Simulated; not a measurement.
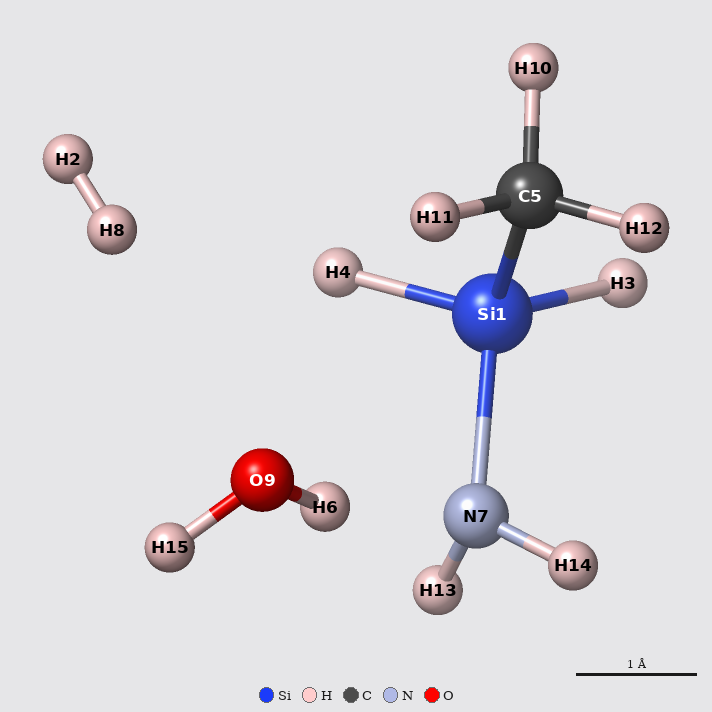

The atoms are numbered. The geometry was computed by an optimisation with PBE0-D4/def2-TZVP.

Which atoms are bonded, and how long are the bonds?

```csv
bond,length (Å)
Si1–H3,1.494
Si1–H4,1.486
Si1–C5,1.858
Si1–N7,1.750
H2–H8,0.749
C5–H10,1.093
C5–H11,1.092
C5–H12,1.093
H6–O9,0.975
N7–H13,1.011
N7–H14,1.012
O9–H15,0.959
```

Timing: the PBE0-D4/def2-TZVP run behind this (15 atoms in its input) took 71 s of wall time on 8 threads of Arm Neoverse V1. The host was shared with other jobs. The program was a development build.
